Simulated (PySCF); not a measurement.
C₃HN: NMR shielding calculation

System: C₃HN (Cyanoacetylene).
Method: GIAO WP04/pcSseg-2 NMR shielding, non-relativistic, IEF-PCM chloroform (PySCF 2.14.0).

The geometry comes from this level: PBE0-D3(BJ)/def2-TZVP. Figures and captions count atoms from 1; the log counts them from 0 in places.

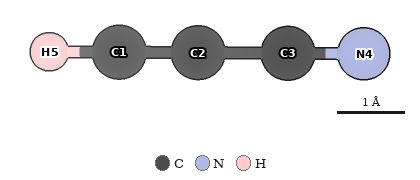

The structure as given in the input (ball-and-stick view, seen on its broad side; atoms are numbered from 1 in the order of the input). Bond lengths as drawn: C–C 1.20 to 1.37 Å, C–H 1.07 Å and C–N 1.15 Å.

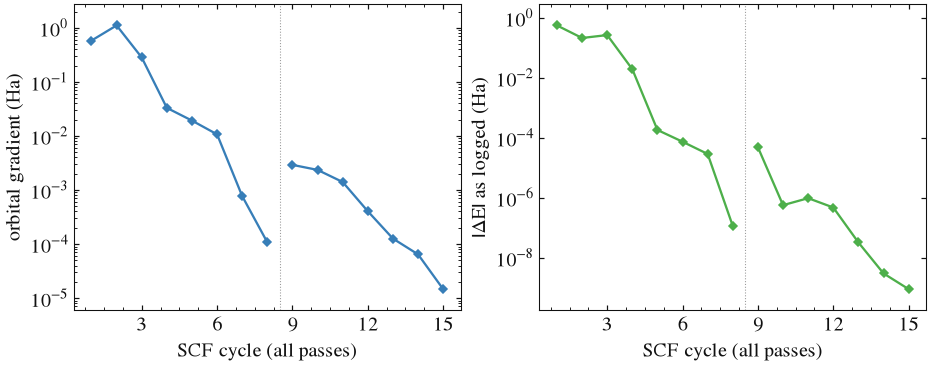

Convergence of the self-consistent field: orbital gradient and size of the energy change against the SCF cycle. The dotted line marks the change from a coarse to the final integration grid. The first 8 cycles use a coarse grid, the final grid takes over at cycle 9, and the field converges after 15 cycles in all.

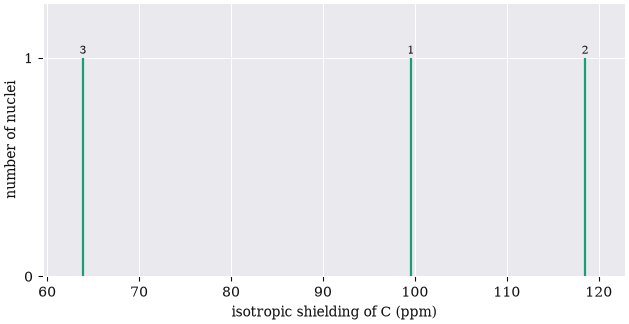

Isotropic shieldings of the carbon nuclei in this fixed geometry, labelled by atom number; shielding grows to the right, so chemical shift grows to the left. The least shielded is C3 (63.9 ppm), the most shielded C2 (118.5 ppm).

The input that produced these results follows, with the program's output.

## Input file
```
{"job": {"kind": "nmr", "xc": "WP04", "basis": "pcSseg-2", "pop": false, "solvent": "chloroform"}, "charge": 0, "multiplicity": 1}
C     -1.264699    -0.197631     0.044648
C     -0.077176    -0.019383     0.020675
C      1.276227     0.183647    -0.008453
N      2.417502     0.354554    -0.032046
H     -2.318296    -0.355149     0.066087
```

The first line tells a small driver script what to run in PySCF; the rest is the geometry in Å.

Launch command:
```bash
OMP_NUM_THREADS=1 python <driver script> task.json out
```

## Output
```
coarse grid: 4944 points
cycle   1  E = -173.4405908322  dE =  5.563e-01  |g| = 5.815e-01  |ddm| = 2.144e+00
cycle   2  E = -173.2283479821  dE =  2.122e-01  |g| = 1.108e+00  |ddm| = 1.279e+00
cycle   3  E = -173.4938147558  dE = -2.655e-01  |g| = 2.827e-01  |ddm| = 8.974e-01
cycle   4  E = -173.5131067873  dE = -1.929e-02  |g| = 3.305e-02  |ddm| = 2.421e-01
cycle   5  E = -173.5132885704  dE = -1.818e-04  |g| = 1.922e-02  |ddm| = 5.603e-02
cycle   6  E = -173.5133622854  dE = -7.371e-05  |g| = 1.070e-02  |ddm| = 2.330e-02
cycle   7  E = -173.5133910531  dE = -2.877e-05  |g| = 7.703e-04  |ddm| = 8.322e-03
cycle   8  E = -173.5133911669  dE = -1.138e-07  |g| = 1.076e-04  |ddm| = 7.547e-04
final grid: 49992 points
cycle   9  E = -173.5264510215  dE = -4.813e-05  |g| = 2.915e-03  |ddm| = 4.311e-02
cycle  10  E = -173.5264515872  dE = -5.656e-07  |g| = 2.353e-03  |ddm| = 8.934e-03
cycle  11  E = -173.5264525543  dE = -9.672e-07  |g| = 1.404e-03  |ddm| = 3.824e-03
cycle  12  E = -173.5264530268  dE = -4.724e-07  |g| = 4.044e-04  |ddm| = 1.215e-03
cycle  13  E = -173.5264530591  dE = -3.234e-08  |g| = 1.262e-04  |ddm| = 2.905e-04
cycle  14  E = -173.5264530621  dE = -2.998e-09  |g| = 6.441e-05  |ddm| = 1.310e-04
cycle  15  E = -173.5264530630  dE = -8.963e-10  |g| = 1.464e-05  |ddm| = 4.855e-05
converged SCF energy = -173.5264530630

GIAO shielding tensors (ppm)
atom      isotropic    diamagn.    paramagn.     s11        s22        s33       span
  0 C       99.557     264.642    -165.084      9.092      9.094    280.485    271.392
  1 C      118.512     270.781    -152.269     33.835     33.838    287.862    254.027
  2 C       63.891     258.715    -194.824    -47.897    -47.896    287.465    335.362
  3 N      -24.721     329.597    -354.319   -209.337   -209.332    344.505    553.842
  4 H       29.731      29.682       0.049     24.567     24.567     40.060     15.493
```

## Results in brief

| quantity | value |
| --- | --- |
| outcome | converged |
| total energy | −173.526453 hartree |
| HOMO | −10.04 eV |
| LUMO | −3.70 eV |
| dipole moment | 4.91 D |
| isotropic shielding, C | 63.9 to 118.5 ppm |
| isotropic shielding, N | −24.7 ppm |
| isotropic shielding, H | 29.7 ppm |
| hardware | 1 CPU thread, shared host |
| wall time | 5.7 s |
| peak memory | 0.61 GiB |

Hardware: one thread of Arm Neoverse V1. The machine was shared with other jobs.
